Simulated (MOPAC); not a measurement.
# Frequency calculation, with input and output: CCl$_{2}$FGeNO (part 1 of 2)

- system: CCl$_{2}$FGeNO
- method: PM6, closed shell (MOPAC 23.2.5)

The geometry was optimised with PM6.

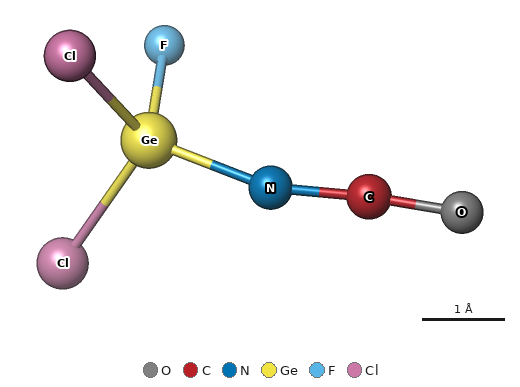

The structure (ball-and-stick view, seen at a tilt). Sticks mark near contacts. Bond lengths as drawn: Cl–Ge 2.08 Å, C–N 1.22 Å, C–O 1.17 Å, F–Ge 1.70 Å and Ge–N 1.70 Å.

The input (mol.mop)
```
PM6 THERMO FORCE AUX(PRECISION=9) THREADS=1
CCl2FGeNO

O     -2.783553 +1     0.869414 +1     1.117585 +1
C     -1.699240 +1     0.613791 +1     0.751377 +1
N     -0.529817 +1     0.445399 +1     0.445510 +1
Ge     0.811659 +1    -0.260259 +1    -0.332439 +1
F      0.346098 +1    -1.561160 +1    -1.329208 +1
Cl     2.074324 +1    -1.149971 +1     1.063993 +1
Cl     1.667295 +1     1.088742 +1    -1.668410 +1
```

Command:
```bash
mopac mol.mop
```

Log
```
MOPAC v23.2.5
PM6 CALCULATION RESULTS

 *  PM6        - The PM6 Hamiltonian to be used
 *  FORCE      - FORCE CALCULATION SPECIFIED
 *  THREADS=1  - MULTI-THREADING NOT USED
 *  AUX        - OUTPUT AUXILIARY INFORMATION
 *  THERMO     - THERMODYNAMIC QUANTITIES TO BE CALCULATED
PM6 THERMO FORCE AUX(PRECISION=9) THREADS=1
 CCl2FGeNO

   ATOM   CHEMICAL          X               Y               Z
  NUMBER   SYMBOL      (ANGSTROMS)     (ANGSTROMS)     (ANGSTROMS)

     1       O         -2.78355300  *   0.86941400  *   1.11758500  *
     2       C         -1.69924000  *   0.61379100  *   0.75137700  *
     3       N         -0.52981700  *   0.44539900  *   0.44551000  *
     4      Ge          0.81165900  *  -0.26025900  *  -0.33243900  *
     5       F          0.34609800  *  -1.56116000  *  -1.32920800  *
     6      Cl          2.07432400  *  -1.14997100  *   1.06399300  *
     7      Cl          1.66729500  *   1.08874200  *  -1.66841000  *

          CARTESIAN COORDINATES

    NO.       ATOM           X           Y           Z

     1         O         -2.7836      0.8694      1.1176
     2         C         -1.6992      0.6138      0.7514
     3         N         -0.5298      0.4454      0.4455
     4        Ge          0.8117     -0.2603     -0.3324
     5         F          0.3461     -1.5612     -1.3292
     6        Cl          2.0743     -1.1500      1.0640
     7        Cl          1.6673      1.0887     -1.6684

           Empirical Formula: C N O Ge F Cl2  =     7 atoms

      MOLECULAR POINT GROUP   :   Cs

      RHF CALCULATION, NO. OF DOUBLY OCCUPIED LEVELS = 20

          HEAT OF FORMATION =    -174.191856 KCALS/MOLE

          CARTESIAN COORDINATE DERIVATIVES

   NUMBER  ATOM         X            Y            Z

     1       O     -0.010674     0.001834    -0.008927
     2       C      0.010552    -0.002564     0.004437
     3       N      0.000720     0.001066     0.007297
     4      Ge     -0.001572     0.001665    -0.000427
     5       F      0.001461    -0.002070    -0.000148
     6      Cl      0.002352     0.000293    -0.000599
     7      Cl     -0.002839    -0.000223    -0.001633

 DIPOLE           X         Y         Z       TOTAL
 POINT-CHG.     0.418     1.210    -0.007     1.280
 HYBRID        -0.466    -0.183     0.000     0.501
 SUM           -0.049     1.027    -0.007     1.028

          GRADIENT NORM =   0.02045

          MOLECULAR WEIGHT =  204.51

          ROTATIONAL CONSTANTS IN CM(-1)

          A =    0.05519362   B =    0.03228146   C =    0.02534866

           PRINCIPAL MOMENTS OF INERTIA IN UNITS OF 10**(-40)*GRAM-CM**2

          A =      507.1737   B =      867.1465   C =     1104.3090

          ORIENTATION OF MOLECULE IN FORCE CALCULATION

    NO.       ATOM         X         Y         Z

     1          O      -3.7632    0.2214    0.0024
     2          C      -2.5906    0.2214    0.0024
     3          N      -1.3770    0.3511    0.0024
     4         Ge       0.2601   -0.1206    0.0012
     5          F       0.4245   -1.8163    0.0144
     6         Cl       1.1855    0.4678    1.7713
     7         Cl       1.1744    0.4387   -1.7843

    FIRST DERIVATIVES WILL BE USED IN THE CALCULATION OF SECOND DERIVATIVES

          ESTIMATED TIME TO COMPLETE CALCULATION =        0.49 SECONDS

    FOR POINT-GROUP Cs   THERE ARE   2 UNIQUE SYMMETRY FUNCTIONS.

 STEP:   1 TIME =     0.02 SECS, INTEGRAL =      0.02 TIME LEFT: 172799.97
 STEP:   2 TIME =     0.02 SECS, INTEGRAL =      0.03 TIME LEFT: 172799.96
 STEP:   3 TIME =     0.01 SECS, INTEGRAL =      0.04 TIME LEFT: 172799.95
 STEP:   4 TIME =     0.02 SECS, INTEGRAL =      0.06 TIME LEFT: 172799.93
 STEP:   5 TIME =     0.02 SECS, INTEGRAL =      0.07 TIME LEFT: 172799.91
 STEP:   6 TIME =     0.02 SECS, INTEGRAL =      0.09 TIME LEFT: 172799.90
 STEP:   7 TIME =     0.02 SECS, INTEGRAL =      0.11 TIME LEFT: 172799.88
 STEP:   8 TIME =     0.02 SECS, INTEGRAL =      0.12 TIME LEFT: 172799.87
 STEP:   9 TIME =     0.02 SECS, INTEGRAL =      0.14 TIME LEFT: 172799.85
 STEP:  10 TIME =     0.02 SECS, INTEGRAL =      0.15 TIME LEFT: 172799.84
 STEP:  11 TIME =     0.01 SECS, INTEGRAL =      0.16 TIME LEFT: 172799.82
 STEP:  12 TIME =     0.02 SECS, INTEGRAL =      0.18 TIME LEFT: 172799.81
 STEP:  13 TIME =     0.02 SECS, INTEGRAL =      0.20 TIME LEFT: 172799.79
 STEP:  14 TIME =     0.01 SECS, INTEGRAL =      0.21 TIME LEFT: 172799.78
 STEP:  15 TIME =     0.02 SECS, INTEGRAL =      0.22 TIME LEFT: 172799.77
 STEP:  16 TIME =     0.02 SECS, INTEGRAL =      0.24 TIME LEFT: 172799.75
 STEP:  17 TIME =     0.01 SECS, INTEGRAL =      0.25 TIME LEFT: 172799.74
 STEP:  18 TIME =     0.02 SECS, INTEGRAL =      0.27 TIME LEFT: 172799.72
 STEP:  19                       INTEGRAL =      0.27 TIME LEFT: 172799.72
 STEP:  20                       INTEGRAL =      0.27 TIME LEFT: 172799.72
 STEP:  21                       INTEGRAL =      0.27 TIME LEFT: 172799.72

(To convert to Hartree/Bohr^2, multiply by (10^(-21) x N x a0^2)/(4.184 x 627.51) =  0.0642)

           FORCE MATRIX IN MILLIDYNES/ANGSTROM

                  O  1       C  2       N  3      Ge  4       F  5      Cl  6
 ------------------------------------------------------------------------------
     O    1  15.531529
     C    2  13.569267  26.837400
     N    3   2.296532  12.170028  17.371740
    Ge    4   0.391423   1.305900   2.756758   7.329321
     F    5   0.055463   0.157683   0.323176   3.627271   4.046885
    Cl    6   0.054591   0.106166   0.283167   2.082412   0.255663   2.564754
    Cl    7   0.055018   0.108049   0.284268   2.081430   0.255165   0.234183

                 Cl  7
 ------------------
    Cl    7   2.564754

          HEAT OF FORMATION =    -174.191856 KCALS/MOLE

          ZERO POINT ENERGY      10.899 KCAL/MOL

           NORMAL COORDINATE ANALYSIS (Total motion = 1 Angstrom)

   Root No.       1         2         3         4         5         6         7         8

                 1 A"      1 A'      2 A'      2 A"      3 A'      3 A"      4 A'      5 A'

                  28.4      58.9     108.4     141.3     155.1     203.1     223.5     392.0

           1    0.0000   -0.0189    0.0790   -0.0000   -0.1137   -0.0000    0.0679    0.0929
           2    0.0026    0.2510   -0.0670   -0.0000    0.0248   -0.0005   -0.0930    0.0306
           3    0.3145   -0.0021    0.0007    0.0331   -0.0000   -0.0472    0.0006   -0.0010
           4    0.0000   -0.0173    0.0784   -0.0000   -0.1126    0.0000    0.0621    0.0880
           5    0.0010    0.0622    0.0268   -0.0008   -0.0093    0.0006    0.1221   -0.0565
           6    0.1125   -0.0005   -0.0001   -0.0734    0.0002    0.0859   -0.0011   -0.0000
           7   -0.0000    0.0002    0.0697   -0.0001   -0.1083    0.0000    0.0517    0.0733
           8   -0.0015   -0.1753    0.1281   -0.0025   -0.0564    0.0028    0.3501   -0.0666
           9   -0.1868    0.0014   -0.0010   -0.2979    0.0006    0.3531   -0.0029    0.0003
          10   -0.0000    0.0218    0.0638    0.0000   -0.0783   -0.0000   -0.0645    0.0673
          11   -0.0005   -0.0672    0.0760   -0.0001    0.0813   -0.0007   -0.0674    0.0753
          12   -0.0633    0.0005   -0.0006   -0.0184   -0.0007   -0.0923    0.0006   -0.0006
          13   -0.0000    0.2443    0.0773    0.0002    0.2468    0.0001    0.1811   -0.0056
          14   -0.0002   -0.0406    0.0714    0.0027    0.1077    0.0018   -0.0411    0.0521
          15   -0.0210    0.0003   -0.0007    0.3343   -0.0010    0.2214    0.0002   -0.0004
          16   -0.1488   -0.0806   -0.1308    0.0619    0.0802   -0.0779   -0.0186   -0.1181
          17    0.0186    0.0473   -0.1105   -0.1042   -0.1052   -0.0500    0.0106   -0.0772
          18    0.0171    0.0173    0.1562   -0.0061   -0.0170   -0.0381   -0.0532   -0.2332
          19    0.1488   -0.0806   -0.1309   -0.0619    0.0800    0.0779   -0.0184   -0.1173
          20   -0.0183    0.0469   -0.1127    0.1043   -0.1047    0.0495    0.0117   -0.0732
          21    0.0174   -0.0180   -0.1543   -0.0078    0.0186   -0.0389    0.0532    0.2350

   Root No.       9        10        11        12        13        14        15

                 4 A"      5 A"      6 A'      7 A'      8 A'      9 A'     10 A'

                 427.9     463.8     469.5     524.4     666.1    1472.7    2288.9

           1   -0.0000   -0.0000   -0.2084    0.1620   -0.0200   -0.3989   -0.2037
           2    0.0005   -0.0018   -0.1625   -0.1219    0.0109   -0.0018    0.0016
           3    0.0833   -0.2157    0.0014    0.0008   -0.0001   -0.0000    0.0000
           4   -0.0000    0.0001   -0.1771    0.1367   -0.0114    0.0598    0.5501
           5   -0.0014    0.0041    0.3834    0.3183   -0.0411   -0.0411    0.0174
           6   -0.1638    0.5067   -0.0030   -0.0027    0.0003    0.0003   -0.0002
           7   -0.0000   -0.0000   -0.1257    0.1426   -0.0134    0.5021   -0.2397
           8    0.0001   -0.0012   -0.0062   -0.2559    0.0287    0.0065   -0.0103
           9    0.0267   -0.1467    0.0001    0.0020   -0.0002   -0.0001    0.0001
          10    0.0000    0.0000    0.1083   -0.0856    0.0297   -0.0166   -0.0010
          11    0.0017    0.0003   -0.0131    0.0095   -0.1775    0.0052   -0.0009
          12    0.2102    0.0323    0.0001   -0.0001    0.0014   -0.0000    0.0000
          13    0.0001    0.0000    0.0002   -0.0153   -0.0670   -0.0019    0.0014
          14    0.0001   -0.0000   -0.0236    0.0505    0.6995    0.0039   -0.0022
          15    0.0101   -0.0039    0.0001   -0.0003   -0.0056   -0.0000    0.0000
          16   -0.1136   -0.0217   -0.0091    0.0038   -0.0033   -0.0019    0.0007
          17   -0.0737   -0.0128   -0.0075    0.0011   -0.0070   -0.0003    0.0003
          18   -0.2136   -0.0400   -0.0247    0.0086   -0.0065   -0.0015    0.0007
          19    0.1135    0.0217   -0.0091    0.0039   -0.0033   -0.0018    0.0007
          20    0.0704    0.0122   -0.0070    0.0008   -0.0069   -0.0003    0.0002
          21   -0.2148   -0.0402    0.0248   -0.0086    0.0066    0.0015   -0.0007

           MASS-WEIGHTED COORDINATE ANALYSIS (NORMAL COORDINATES)

   Root No.       1         2         3         4         5         6         7         8

                 1 A"      1 A'      2 A'      2 A"      3 A'      3 A"      4 A'      5 A'

                  28.4      58.9     108.4     141.3     155.1     203.1     223.5     392.0

           1    0.0001   -0.0396    0.1375   -0.0000   -0.2235   -0.0000    0.1409    0.1460
           2    0.0051    0.5247   -0.1166   -0.0000    0.0487   -0.0010   -0.1931    0.0481
           3    0.6185   -0.0043    0.0011    0.0623   -0.0000   -0.0928    0.0012   -0.0015
           4    0.0000   -0.0313    0.1182   -0.0000   -0.1918    0.0000    0.1117    0.1197
           5    0.0016    0.1127    0.0404   -0.0013   -0.0158    0.0010    0.2195   -0.0768
           6    0.1917   -0.0010   -0.0002   -0.1196    0.0004    0.1464   -0.0020   -0.0001
           7   -0.0000    0.0003    0.1135   -0.0001   -0.1991    0.0001    0.1005    0.1078
           8   -0.0027   -0.3428    0.2086   -0.0044   -0.1037    0.0052    0.6800   -0.0979
           9   -0.3436    0.0027   -0.0016   -0.5244    0.0010    0.6502   -0.0056    0.0004
          10   -0.0000    0.0971    0.2363    0.0000   -0.3278   -0.0000   -0.2853    0.2250
          11   -0.0022   -0.2991    0.2815   -0.0005    0.3405   -0.0031   -0.2979    0.2518
          12   -0.2650    0.0024   -0.0024   -0.0738   -0.0028   -0.3870    0.0025   -0.0019
          13   -0.0001    0.5565    0.1466    0.0004    0.5288    0.0002    0.4097   -0.0096
          14   -0.0004   -0.0926    0.1354    0.0056    0.2306    0.0039   -0.0930    0.0892
          15   -0.0450    0.0008   -0.0014    0.6855   -0.0022    0.4747    0.0004   -0.0007
          16   -0.4355   -0.2509   -0.3388    0.1733    0.2347   -0.2282   -0.0575   -0.2761
          17    0.0544    0.1471   -0.2863   -0.2919   -0.3079   -0.1465    0.0327   -0.1805
          18    0.0501    0.0538    0.4046   -0.0171   -0.0496   -0.1115   -0.1644   -0.5454
          19    0.4356   -0.2508   -0.3392   -0.1735    0.2342    0.2281   -0.0570   -0.2744
          20   -0.0537    0.1460   -0.2920    0.2921   -0.3064    0.1449    0.0362   -0.1712
          21    0.0509   -0.0560   -0.3998   -0.0217    0.0544   -0.1139    0.1644    0.5495

   Root No.       9        10        11        12        13        14        15

                 4 A"      5 A"      6 A'      7 A'      8 A'      9 A'     10 A'

                 427.9     463.8     469.5     524.4     666.1    1472.7    2288.9

           1   -0.0000   -0.0001   -0.3969    0.3282   -0.0233   -0.6427   -0.3604
           2    0.0007   -0.0034   -0.3095   -0.2470    0.0127   -0.0029    0.0028
           3    0.1165   -0.4130    0.0027    0.0017   -0.0001   -0.0000    0.0001
           4   -0.0000    0.0001   -0.2923    0.2399   -0.0115    0.0835    0.8435
           5   -0.0017    0.0067    0.6328    0.5586   -0.0415   -0.0574    0.0266
           6   -0.1983    0.8406   -0.0049   -0.0047    0.0003    0.0004   -0.0003
           7   -0.0000   -0.0000   -0.2240    0.2703   -0.0146    0.7569   -0.3969
           8    0.0002   -0.0021   -0.0110   -0.4851    0.0313    0.0098   -0.0170
           9    0.0349   -0.2629    0.0002    0.0038   -0.0003   -0.0002    0.0002
          10    0.0001    0.0000    0.4395   -0.3694    0.0737   -0.0569   -0.0036
          11    0.0051    0.0011   -0.0533    0.0408   -0.4404    0.0179   -0.0034
          12    0.6258    0.1315    0.0003   -0.0002    0.0035   -0.0001    0.0000
          13    0.0001    0.0000    0.0004   -0.0338   -0.0851   -0.0033    0.0026
          14    0.0002   -0.0001   -0.0490    0.1114    0.8882    0.0068   -0.0043
          15    0.0155   -0.0082    0.0003   -0.0007   -0.0071   -0.0000    0.0000
          16   -0.2363   -0.0618   -0.0257    0.0114   -0.0058   -0.0045    0.0020
          17   -0.1534   -0.0365   -0.0214    0.0033   -0.0121   -0.0007    0.0007
          18   -0.4445   -0.1141   -0.0701    0.0260   -0.0113   -0.0035    0.0018
          19    0.2361    0.0617   -0.0259    0.0118   -0.0058   -0.0043    0.0019
          20    0.1465    0.0347   -0.0199    0.0025   -0.0120   -0.0007    0.0006
          21   -0.4470   -0.1147    0.0704   -0.0259    0.0115    0.0037   -0.0018

          DESCRIPTION OF VIBRATIONS

 VIBRATION          1    1A"         ATOM PAIR     ENERGY CONTRIBUTION    RADIAL
 FREQUENCY            28.42         C 2 -- N 3         +30.0% (447.2%)      0.0%
 TRANSITION DIPOLE   0.1546         C 2 -- Ge4         +21.9% (381.6%)      0.0%
 TRAVEL (Ang.)       0.6502         N 3 -- Ge4         +14.7% (312.5%)      0.0%
 REDUCED MASS        5.6121         Ge4 -- F 5         +10.4% (263.6%)      0.0%
 EFFECTIVE MASS    118.1563
 FORCE CONSTANT      0.0027

 VIBRATION          2    1A'         ATOM PAIR     ENERGY CONTRIBUTION    RADIAL
 FREQUENCY            58.92         C 2 -- N 3         +21.8% (237.8%)      0.1%
 TRANSITION DIPOLE   0.1935         C 2 -- Ge4         +19.3% (223.7%)     16.7%
 TRAVEL (Ang.)       0.4989         N 3 -- Ge4         +16.4% (206.2%)     58.0%
 REDUCED MASS        4.5975         Ge4 -- Cl6         +13.7% (188.3%)      0.1%
 EFFECTIVE MASS     89.5801         Ge4 -- Cl7         +13.7% (188.3%)      0.1%
 FORCE CONSTANT      0.0094         Ge4 -- F 5         +10.2% (162.7%)     10.2%

 VIBRATION          3    2A'         ATOM PAIR     ENERGY CONTRIBUTION    RADIAL
 FREQUENCY           108.39         C 2 -- Ge4         +30.1% (229.9%)     10.9%
 TRANSITION DIPOLE   1.0990         N 3 -- Ge4         +19.8% (186.6%)     46.9%
 TRAVEL (Ang.)       0.2420         C 2 -- N 3         +17.5% (175.4%)      0.6%
 REDUCED MASS       10.6237         O 1 -- C 2         +15.7% (166.3%)      1.5%
 EFFECTIVE MASS     54.8611
 FORCE CONSTANT      0.0735

 VIBRATION          4    2A"         ATOM PAIR     ENERGY CONTRIBUTION    RADIAL
 FREQUENCY           141.29         Ge4 -- F 5         +28.0% ( 70.7%)      0.0%
 TRANSITION DIPOLE   0.2878         N 3 -- Ge4         +27.8% ( 70.5%)      0.0%
 TRAVEL (Ang.)       0.2773         C 2 -- N 3         +20.5% ( 60.5%)      0.0%
 REDUCED MASS        6.2088         O 1 -- C 2         +10.2% ( 42.7%)      0.0%
 EFFECTIVE MASS     21.3579
 FORCE CONSTANT      0.0730

 VIBRATION          5    3A'         ATOM PAIR     ENERGY CONTRIBUTION    RADIAL
 FREQUENCY           155.14         C 2 -- Ge4         +30.9% (255.8%)     21.7%
 TRANSITION DIPOLE   1.9931         C 2 -- N 3         +19.4% (202.8%)      3.6%
 TRAVEL (Ang.)       0.2414         N 3 -- Ge4         +18.2% (196.3%)     28.4%
 REDUCED MASS        7.4612         O 1 -- C 2         +15.7% (182.3%)     19.4%
 EFFECTIVE MASS     55.3905
 FORCE CONSTANT      0.1058
```

The MOPAC run behind this (7 atoms in its input) took 0.32 s (wall time) on one thread of Intel Xeon Platinum 8259CL (Skylake/Cascade Lake). The host was shared with other jobs, which can slow a run.
